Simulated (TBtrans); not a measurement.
# Eigenchannels: five C atoms in a Ta chain

The transmission of five C atoms in a Ta chain is taken apart here into eigenchannels, independent ways through the junction (PBE in SIESTA and TBtrans, DZP basis). They are numbered by size at each energy, so that one number can stand for different waves at different energies. Spin–orbit coupling is left out. Both spins are treated alike.

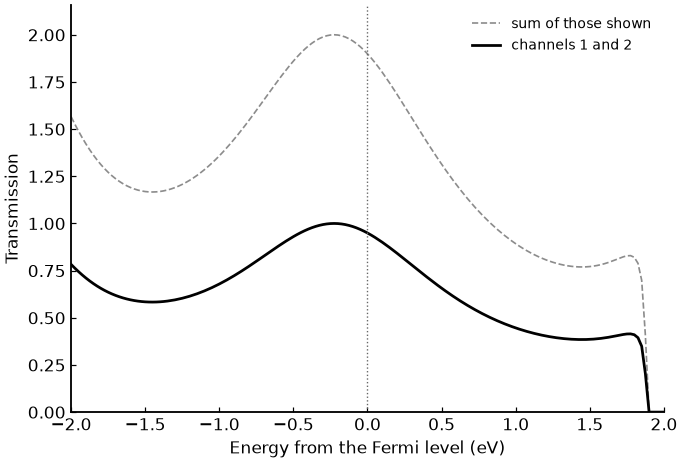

At the Fermi level channel 1, channel 2 and channel 3 pass 0.95, 0.95 and 0.00 of an electron wave for each spin. In this window channel 2 passes more than a tenth only up to 1.88 eV. The leads are straight, evenly spaced chains, which a free chain of such atoms needn't be.

Values given without a source come from calculations.

Measured cost: 2.5 s on 4 MPI ranks of Arm Neoverse V2, shared host (TBtrans, transmission, PBE, Ta12C5, 17 atoms, k-mesh 1×1×2, basis DZP, transverse mesh 1×1). The earlier runs whose files it reads are not counted.
